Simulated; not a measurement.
## CsRuCl3 (cubic perovskite) (Pm-3m): Hubbard U and Hund's J by constrained RPA

How strongly is the local Coulomb interaction screened in CsRuCl3 (cubic perovskite) (Pm-3m)?

Method: non-magnetic PBE, then constrained RPA, plane waves, PAW.

The structure was built from a prototype and need not be the compound's stable phase.

### Step 1. The structure

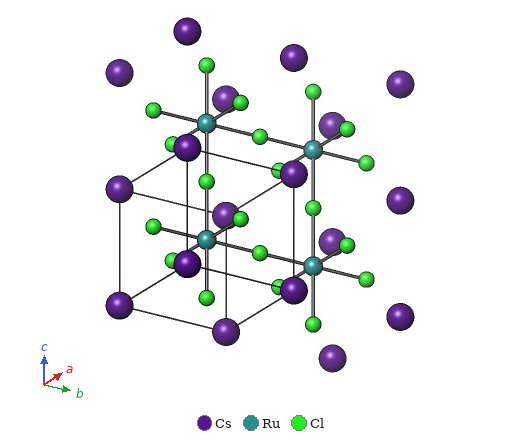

The starting structure, seen from a free direction (caesium purple, ruthenium teal, chlorine green). 1×2×2 cells are drawn. Some periodic images of atoms are drawn too.

Structure file:

```cif
data_structure
_symmetry_space_group_name_H-M 'Pm-3m'
_symmetry_Int_Tables_number 221
_cell_length_a 4.9785
_cell_length_b 4.9785
_cell_length_c 4.9785
_cell_angle_alpha 90.000
_cell_angle_beta 90.000
_cell_angle_gamma 90.000
_cell_volume 123.39
loop_
_atom_site_label
_atom_site_type_symbol
_atom_site_symmetry_multiplicity
_atom_site_Wyckoff_symbol
_atom_site_fract_x
_atom_site_fract_y
_atom_site_fract_z
_atom_site_occupancy
Cs1 Cs 1 a 0.00000 0.00000 0.00000 1
Ru1 Ru 1 b 0.50000 0.50000 0.50000 1
Cl1 Cl 3 c 0.50000 0.50000 0.00000 1
```

The structure was relaxed with PBE. The structure type comes from a generator and need not be one that this composition takes. The structure was generated from a model, not taken from a measurement. The runs that relaxed it are not among those shown. The program's search for lower electronic states was switched off, so nothing shows that the state found is the lowest. Spin-orbit coupling is left out unless a step names it. The default PAW set here is soft_2. Its files were made with PBE.

### Step 2. PBE bands and orbital weights

This step: DFT, PBE, plane waves, PAW.

The input, input.yaml:

```yaml
crystal:
  lattice:
    - [-4.97849364, 0.0, 0.0]
    - [0.0, -4.97849364, 0.0]
    - [0.0, 0.0, 4.97849364]
  atoms:
    - { symbol: Cs, position: [0.0, 0.0, 0.0] }
    - { symbol: Ru, position: [0.5, 0.5, 0.5] }
    - { symbol: Cl, position: [0.5, 0.5, 0.0] }
    - { symbol: Cl, position: [0.5, 0.0, 0.5] }
    - { symbol: Cl, position: [0.0, 0.5, 0.5] }
kpoints:
  mp_grid: { grid: [6, 6, 6] }
  band_path:
    path:
      - [[0.0, 0.0, 0.0], [0.0, 0.5, 0.0], [0.5, 0.5, 0.0], [0.0, 0.0, 0.0], [0.5, 0.5, 0.5], [0.0, 0.5, 0.0]]
      - [[0.5, 0.5, 0.5], [0.5, 0.5, 0.0]]
    npoints: 10
hamiltonian:
  xc: pbe
scf:
  occupations: { method: gaussian, width: 0.08 }
  n_extra_bands: 19
  max_iter: 150
  lower_state_search: "off"
output:
  eigenvalues: true
  forces: true
  stress: true
  fatbands: true
  write_density: true
  write_potential: true
  elf: true
  volumetric_format: npy
```

Command:

```bash
$ dft run input.yaml --threads 4 --pin off --max-ram 9216MiB --backend cpu --events-out ev --progress --plain --runs-dir out
```

Numbers of over 12 decimals in the logs are rounded to 6 here.

The log of the run:

```text
scf.n_extra_bands = 19 over 23 filled bands (N_el = 46.0): the run solves 42 bands
Engine: dft, x86_64-unknown-linux-gnu
Pseudopotentials: kind: paw
Pseudopotential: Cs, paw, valence charge 9, recommended cutoff 420 eV (normal), Cs.paw
Pseudopotential: Ru, paw, valence charge 16, recommended cutoff 420 eV (normal), Ru.paw
Pseudopotential: Cl, paw, valence charge 7, recommended cutoff 420 eV (normal), Cl.paw
Functional definition: PBE
  parameter kappa = 0.804
  parameter beta = 0.066725
  exchange = pbe_x(kappa = kappa, mu = beta*pi^2/3)
  correlation = pbe_c(beta = beta)
Crystal: 5 atoms, lattice volume = 123.394 Å³
Basis set: ecut = 420 eV, 2469 PW (Γ), exchange–correlation on 72×72×72 points (8 copies of the dense FFT grid, shifted against one another)
Bands: 42, of which v1, the nominal top of the filled ones, is band 23 counted from 1 (22 counted from 0)
Symmetry: 48 space group operations
Space group: Pm-3m (ITA 221), of the structure as read, at distance tolerance 5.0e-5 Å
k-points: 20 of 216
Non-local potential: Cs, projectors of the file, l = 0: 3, l = 1: 2, l = 2: 2, l = 3: 2
Non-local potential: Ru, projectors of the file, l = 0: 3, l = 1: 2, l = 2: 2, l = 3: 1
Non-local potential: Cl, projectors of the file, l = 0: 2, l = 1: 2, l = 2: 2
PAW form: soft (Blöchl's): semilocal exchange-correlation on the pseudo side does not see the compensation charge
PAW one-centre angular grid: Cs, 194 points (default); XC on 64 Gauss nodes
PAW one-centre angular grid: Ru, 590 points (default); XC on 64 Gauss nodes
PAW one-centre angular grid: Cl, 110 points (default); XC on 64 Gauss nodes
Initial density: superposition of atomic densities (neutral atoms: chi_scale 0, normalization atom), corrected by the library's trained network
Initial wavefunctions: pseudopotential atomic-orbital guess
Functional: x = pbe(κ = 0.804, μ = 0.219515), c = pbe(β = 0.066725)
SCF iter   1: F=—  HF=-14792.032578 eV  |F-HF|=—  |Δ(HF+E_count)|=         —  Δρ=2.80e-3  dr2=2.80e-3  ethr=1.77e-3  ⟨swp⟩=6.0  Hψ=3807  notcnv=0  defer=149
preconditioner: auto → LDOS  [metal: Δε(μ)=0.055 eV  Ē_g=14.608 eV  σ=0.080 eV  W_gap=0.37  n_scr=26 (ndim 8)  ℏωp=20.6 eV  f_vac=0.019  D(μ)=6.20/eV (n_scr^D=56)  β→1.0]
SCF iter   2: F=—  HF=-14792.034651 eV  |F-HF|=—  |Δ(HF+E_count)|=   2.07e-3  Δρ=6.41e-4  dr2=3.27e-4  ethr=6.08e-6  ⟨swp⟩=2.2  Hψ=1463  notcnv=0  defer=184
SCF iter   3: F=—  HF=-14792.034530 eV  |F-HF|=—  |Δ(HF+E_count)|=   1.21e-4  Δρ=1.52e-4  dr2=3.09e-5  ethr=7.10e-7  ⟨swp⟩=2.0  Hψ=1073  notcnv=0  defer=184
SCF iter   4: F=—  HF=-14792.034625 eV  |F-HF|=—  |Δ(HF+E_count)|=   9.54e-5  Δρ=5.64e-5  dr2=8.22e-6  ethr=6.72e-8  ⟨swp⟩=2.1  Hψ=1053  notcnv=0  defer=184
SCF iter   5: F=—  HF=-14792.034624 eV  |F-HF|=—  |Δ(HF+E_count)|=   1.03e-6  Δρ=3.68e-5  dr2=2.62e-6  ethr=1.79e-8  ⟨swp⟩=1.0  Hψ=617  notcnv=0  defer=184
SCF iter   6: F=—  HF=-14792.034624 eV  |F-HF|=—  |Δ(HF+E_count)|=   4.99e-7  Δρ=9.28e-6  dr2=1.62e-7  ethr=5.70e-9  ⟨swp⟩=1.9  Hψ=691  notcnv=0  defer=184
SCF iter   7: F=-14792.034624 eV  HF=-14792.034624 eV  |F-HF|=1.52e-9  |Δ(HF+E_count)|=   1.16e-9  Δρ=2.12e-6  dr2=5.23e-9  ethr=2.17e-10  ⟨swp⟩=16.1  Hψ=6016  notcnv=0
SCF 1 converged in 7 iterations: F = -14792.034624 eV  dr2 = 5.23e-9
  greatest PAW one-centre occupation: 0.998 electrons in one spin orbital (limit 2), on the Ru atom at site 1 (counted from 0), in its partial waves of l = 0
NSCF: frozen V_eff on 62 k-points
SCF converged after 7 iterations
Free energy (F): -14792.034624 eV
Harris-Foulkes:  -14792.034624 eV  (|F-HF|=1.52e-9)
Internal energy: -14792.014760 eV  (E = F + TS)
E sigma→0 (E₀):  -14792.024692 eV
Entropy (-TS):   -0.019864 eV (-3.973 meV/atom)
Fermi energy:    7.110476 eV
--- Per-component energies (eV) ---
  E_band       = -323.190878
  E_kinetic    = 1141.294262
  E_local      = -3488.981303  (includes V_loc(G=0)·N_el)
  E_nonlocal   = 464.064758
  E_hartree    = 1262.883067
  E_xc         = -684.653770
  E_vxc        = -729.673292  (∫ρ·V_xc dr)
  E_paw        = -10507.292052  (= ΣΔE_a)
  E_vpaw       = -235.657624  (= ΣTr[D̂ρ^β])
  E_aug_tail   = 0.000094  (compensation charges beyond the density's cutoff)
  E_ewald      = -2979.329817
  E_smearing   = -0.019864  (= −TS)
  E_closure    = -0.000000  (closes the sum)
  Σ components = -14792.034624   (vs F -14792.034624, Δ=0.00e0)
--- Forces (eV/Å), atoms counted from 1 ---
  atom   1  Cs     0.00000000    -0.00000000     0.00000000
  atom   2  Ru    -0.00000000     0.00000000     0.00000000
  atom   3  Cl    -0.00000000     0.00000000    -0.00000000
  atom   4  Cl    -0.00000000     0.00000000    -0.00000000
  atom   5  Cl    -0.00000000    -0.00000000    -0.00000000
  max |Σ_I F_I| component: 1.06e-28 eV/Å
--- Stress (GPa, compression-positive) ---
       -0.015982       0.000000       0.000000
       -0.000000      -0.015982       0.000000
        0.000000       0.000000      -0.015982
  P = ⅓ Tr σ = -0.0160 GPa (-0.160 kbar)
--- Band table (eV; the first three rows and the last of 20) ---
  k-point 0: bands = [... 19 lower, 4.6047, 5.8104, 5.8104, 5.8104, 6.5321, 6.5321, 10.6023, 11.3934, ... 15 higher]
  k-point 1: bands = [... 19 lower, 4.4668, 5.8172, 6.1597, 6.1597, 6.5334, 7.0898, 11.0990, 11.6911, ... 15 higher]
  k-point 2: bands = [... 19 lower, 4.3041, 5.8310, 6.5358, 6.7033, 6.7033, 7.7061, 12.3925, 12.4630, ... 15 higher]
  k-point 19: bands = [... 19 lower, 4.8616, 7.3632, 7.3632, 7.3632, 10.1801, 10.1801, 11.9880, 11.9880, ... 15 higher]
```

It took 4.9 s on 4 threads of Intel Xeon Platinum 8259CL at 2.50GHz (Skylake/Cascade Lake), shared host; peak memory 0.59 GiB.

Reading the cycles: dr2 is the Hartree energy of the density residual (eV), the measure of convergence; HF is the Harris–Foulkes estimate of the energy, which meets the free energy F at convergence.

Numbers from this step:

| Item | Value |
| --- | --- |
| pressure | -0.01598 GPa |

The electronic bands at the labelled points (eV, zero at the Fermi level):

```
    point  band 20  band 21  band 22  band 23  band 24  band 25  band 26  band 27
        Γ    -2.51    -1.30    -1.30    -1.30    -0.58    -0.58     3.49     4.28
        X    -2.87    -1.27    -0.57    -0.17    -0.17     0.79     5.81     5.83
        M    -2.27    -0.18    -0.18    -0.03     0.15     3.07     6.36     6.75
        Γ    -2.51    -1.30    -1.30    -1.30    -0.58    -0.58     3.49     4.28
        R    -2.25     0.25     0.25     0.25     3.07     3.07     4.88     4.88
        X    -2.87    -1.27    -0.57    -0.17    -0.17     0.79     5.81     5.83
jump to R    -2.25     0.25     0.25     0.25     3.07     3.07     4.88     4.88
        M    -2.27    -0.18    -0.18    -0.03     0.15     3.07     6.36     6.75
```

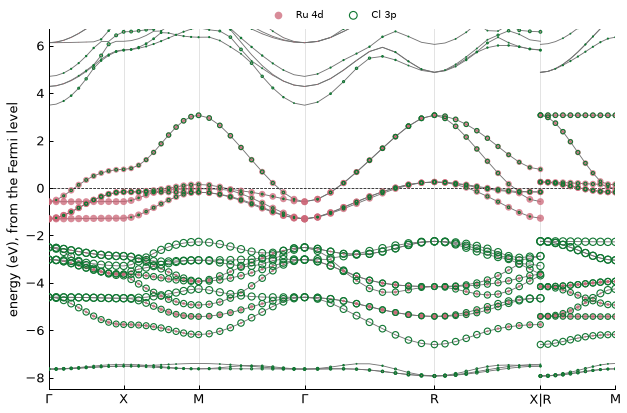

Electronic bands along the path; dots are coloured as in the legend, and their area grows with the weight.

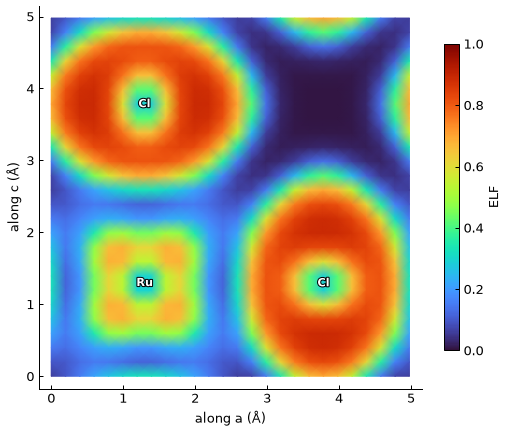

ELF in the ac plane at fractional y = 0.500, with atoms of Ru and Cl within 0.2 Å of it. It is the smooth field of the valence electrons, not physical close to the nuclei. The map starts off the cell's origin, so that atoms lie inside it.

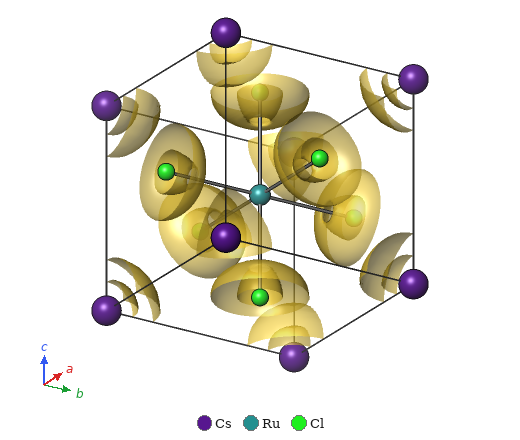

Surface of ELF = 0.82.

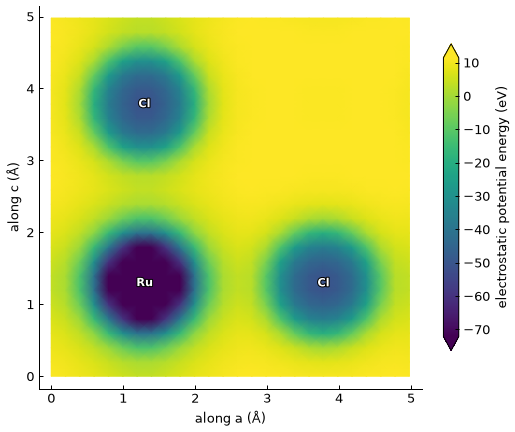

Electrostatic potential energy in the ac plane at fractional y = 0.500, with atoms of Ru and Cl within 0.2 Å of it. With pseudopotentials it is smooth inside the atoms' cores, unlike the true potential. The map starts off the cell's origin, so that atoms lie inside it.

### Step 3. Constrained RPA: Ru d, bands v3 to c2, 4×4×4 mesh, medium accuracy

Constrained RPA screens the interaction with every transition except those inside the target bands, which a later many-body model would treat itself.

This step: constrained RPA on PBE, plane waves, PAW.

input.yaml, the sections that differ from step 2:

```yaml
kpoints:
  mp_grid: { grid: [6, 6, 6] }
output:
  crpa:
    kmesh: [4, 4, 4]
    target_bands: [v3, c2]
    projections: [{ species: Ru, l: d, shell: 4 }]
  local_orbitals:
    kmesh: [8, 8, 8]
    orbitals: [{ species: Ru, l: d, shell: 4 }]
    window: { bands: [v3, c2] }
    seedname: lo
# crystal, hamiltonian, scf: as in step 2
```

The log of the run:

```text
[...]
Crystal: 5 atoms, lattice volume = 123.394 Å³
Basis set: ecut = 420 eV, 2469 PW (Γ)
Bands: 42, of which v1, the nominal top of the filled ones, is band 23 counted from 1 (22 counted from 0)
Symmetry: 48 space group operations
[...]
k-points: 20 of 216
[...]
SCF iter   1: F=—  HF=-14792.032633 eV  |F-HF|=—  |Δ(HF+E_count)|=         —  Δρ=2.80e-3  dr2=2.80e-3  ethr=1.77e-3  ⟨swp⟩=6.0  Hψ=3807  notcnv=0  defer=149
[...]
SCF iter   7: F=-14792.034587 eV  HF=-14792.034587 eV  |F-HF|=1.90e-9  |Δ(HF+E_count)|=   2.22e-9  Δρ=2.28e-6  dr2=6.26e-9  ethr=2.17e-10  ⟨swp⟩=11.0  Hψ=3767  notcnv=0
SCF 1 converged in 7 iterations: F = -14792.034587 eV  dr2 = 6.26e-9
[...]
NSCF: frozen V_eff on 38 k-points
[...]
cRPA screening: q 1/64
cRPA screening: q 2/64
cRPA screening: q 8/64 (q-point 3)
cRPA screening: q 11/64 (q-point 6)
cRPA screening: q 23/64 (q-point 7)
cRPA screening: q 35/64 (q-point 11)
cRPA screening: q 38/64 (q-point 22)
cRPA screening: q 46/64 (q-point 23)
cRPA screening: q 58/64 (q-point 27)
cRPA screening: q 64/64 (q-point 43)
SCF converged after 7 iterations
Free energy (F): -14792.034587 eV
[...]
Internal energy: -14792.014724 eV  (E = F + TS)
E sigma→0 (E₀):  -14792.024656 eV
Entropy (-TS):   -0.019863 eV (-3.973 meV/atom)
Fermi energy:    7.110496 eV
[...]
--- Band table (eV; the first three rows and the last of 20) ---
  k-point 0: bands = [... 19 lower, 4.6047, 5.8104, 5.8104, 5.8104, 6.5321, 6.5321, 10.6022, 11.3935, ... 15 higher]
  k-point 1: bands = [... 19 lower, 4.4668, 5.8172, 6.1597, 6.1597, 6.5334, 7.0899, 11.0989, 11.6911, ... 15 higher]
  k-point 2: bands = [... 19 lower, 4.3041, 5.8310, 6.5358, 6.7033, 6.7033, 7.7061, 12.3926, 12.4631, ... 15 higher]
  k-point 19: bands = [... 19 lower, 4.8616, 7.3632, 7.3632, 7.3632, 10.1802, 10.1802, 11.9880, 11.9880, ... 15 higher]
--- cRPA (band scheme, projected local orbitals): target bands 21..25 (1-based), 5 Wannier function(s), 4×4×4 mesh, 50 bands' worth read of 55 solved, ecut_chi 136.0 eV, v(q+G=0) probe_charge, pair densities all_electron ---
  bands read: the sum over 50 bands ends inside a degenerate multiplet in 10 slots, whose members it reads at an even weight; the widest, k=42: bands 49 to 51 (counted from 1) at 2/3 each
  χ-basis size per q: N_G = 428..466
  window electrons = 6.0000, filled by tetrahedron_uncorrected; constrained ε̄⁻¹(q = 0, 0) head = 0.281744; min gauge Gram eig = 0.5784
  Kanamori averages over each shell's own Wannier functions (sites counted from 0, functions from 1):
    Site 1, 4D, 5 of 5 d orbitals (Wannier functions 1, 2, 3, 4, 5; wannier90's mr 1, 2, 3, 4, 5):
      screened: U = 3.4636 eV, U' = 2.8077 eV, J = 0.3105 eV
      screened d-shell averages: U_bar = F0 = 2.9389 eV, J_bar = 0.4416 eV
      screened, to within: U = 5.5e-3 eV, U' = 5.5e-3 eV, J = 4.7e-4 eV
      screened d-shell averages, to within: U_bar = 4.7e-3 eV, J_bar = 6.6e-4 eV
      bare: V = 12.3677 eV, V' = 11.4571 eV, J = 0.4211 eV
      bare d-shell averages: V_bar = F0 = 11.6393 eV, J_bar = 0.6032 eV
  Hermiticity witness max|P − P†| over intra, direct and exchange elements: 7.11e-15 eV (screened), 5.33e-15 eV (bare)
  Reality witness max|Im| over intra, direct and exchange elements: 4.29e-17 eV (screened), 2.37e-17 eV (bare)
```

Elapsed: 3.3 min, on 4 threads; peak memory 0.91 GiB; 12 min of CPU time.

Numbers from this step:

```
U                                                 : 3.464 eV
U prime (inter-orbital)                           : 2.808 eV
J                                                 : 0.3105 eV
bare V                                            : 12.37 eV
bare J                                            : 0.4211 eV
stated bound on U                                 : 0.005434 eV
U over bare V                                     : 0.2801
electrons in the window                           : 6.000
head of the constrained inverse dielectric matrix : 0.2817
least eigenvalue of the projection's overlap      : 0.5784
target functions                                  : 5
bands in the sums                                 : 50
r.m.s. miss of the model bands                    : 8.41e-4 eV
width of the target bands                         : 4.370 eV
weight of the projected orbitals in the window    : 0.7775
```

On the Ru d shell, screening brings the on-site interaction from 12.4 eV down to U = 3.46 eV.

Kanamori averages over each shell's functions. Crpa shells, by row:

```
site  element  shell  orbitals  U (eV)  U' (eV)  J (eV)  bare V (eV)  bare V' (eV)  bare J (eV)  bound on U (eV)
   2       Ru     4D         5   3.464    2.808  0.3105        12.37         11.46       0.4211         0.005434
```

Density-density elements U_iijj, eV. U matrix, by row:

```
   orbital  Ru2 dz2  Ru2 dxz  Ru2 dyz  Ru2 dx2-y2  Ru2 dxy
   Ru2 dz2    3.274    2.898    2.898       2.553     2.66
   Ru2 dxz    2.898     3.59    2.871       2.739    2.871
   Ru2 dyz    2.898    2.871     3.59       2.739    2.871
Ru2 dx2-y2    2.553    2.739    2.739       3.274    2.977
   Ru2 dxy     2.66    2.871    2.871       2.977     3.59
```

Exchange elements U_ijji, eV. J matrix, by row:

```
   orbital  Ru2 dz2  Ru2 dxz  Ru2 dyz  Ru2 dx2-y2  Ru2 dxy
   Ru2 dz2        -    0.252    0.252       0.361    0.352
   Ru2 dxz    0.252        -    0.344       0.319    0.344
   Ru2 dyz    0.252    0.344        -       0.319    0.344
Ru2 dx2-y2    0.361    0.319    0.319           -    0.219
   Ru2 dxy    0.352    0.344    0.344       0.219        -
```

Projected local orbitals of the target window. Electronic bands along the path, in eV, zero at the Fermi level; # counts the bands kept:

```
    point     #1     #2     #3     #4     #5
        Γ  -1.30  -1.30  -1.30  -0.58  -0.58
        X  -1.27  -0.57  -0.17  -0.17   0.79
        M  -0.18  -0.18  -0.03   0.15   3.07
        Γ  -1.30  -1.30  -1.30  -0.58  -0.58
        R   0.25   0.25   0.25   3.07   3.07
        X  -1.27  -0.57  -0.17  -0.17   0.79
jump to R   0.25   0.25   0.25   3.07   3.07
        M  -0.18  -0.18  -0.03   0.15   3.07
```

The same for Kohn-Sham, solved directly:

```
point     #1     #2     #3     #4     #5
    Γ  -1.30  -1.30  -1.30  -0.58  -0.58
    X  -1.27  -0.57  -0.17  -0.17   0.79
    M  -0.18  -0.18  -0.03   0.15   3.07
    Γ  -1.30  -1.30  -1.30  -0.58  -0.58
    R   0.25   0.25   0.25   3.07   3.07
    X  -1.27  -0.57  -0.17  -0.17   0.79
    R   0.25   0.25   0.25   3.07   3.07
    M  -0.18  -0.18  -0.03   0.15   3.07
```

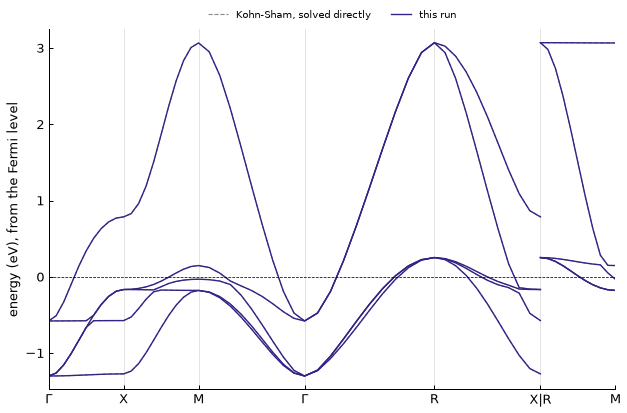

Electronic bands along the path; dashed: Kohn-Sham, solved directly.

Onsite levels, by row:

```
   orbital  level less Fermi level (eV)
   Ru2 dz2                        1.026
   Ru2 dxz                      -0.3561
   Ru2 dyz                      -0.3561
Ru2 dx2-y2                        1.026
   Ru2 dxy                      -0.3561
```

Largest distinct elements between sites. Hoppings, by row:

```
      from          to    cell  distance (Å)   t (eV)
   Ru2 dz2     Ru2 dz2   0 0 1         4.978  -0.5757
Ru2 dx2-y2  Ru2 dx2-y2   1 0 0         4.978   -0.435
Ru2 dx2-y2     Ru2 dz2   0 1 0         4.978  -0.2438
   Ru2 dyz     Ru2 dyz  0 -1 0         4.978  -0.1722
   Ru2 dz2     Ru2 dz2  0 -1 0         4.978  -0.1535
Ru2 dx2-y2  Ru2 dx2-y2  1 -1 0         7.041   0.0826
   Ru2 dz2     Ru2 dz2   0 1 1         7.041   0.0548
Ru2 dx2-y2     Ru2 dz2  -1 0 1         7.041  -0.0482
   Ru2 dxy     Ru2 dxy  -1 1 0         7.041  -0.0452
   Ru2 dz2     Ru2 dz2  0 0 -2         9.957  -0.0418
Ru2 dx2-y2  Ru2 dx2-y2   2 0 0         9.957  -0.0309
   Ru2 dz2     Ru2 dz2  1 -1 0         7.041  -0.0287
```

(Part 1 of 2 ends here.)

[Paths, hosts, dates, memory and timing lines, banners, echoed tables and standing remarks are left out of the program output.]

[Logs are printed without paths, hosts, clocks, repeated set-up lines and the standing remarks that a program may print on its own settings, such as how far it seeks lower states.]

[Runs of the session that timed out or met a known fault of the program may be left out.]

[Hosts, paths, dates, database ids (printed as entryN), source tags and the programs' standing remarks are cut or masked in the printed files.]
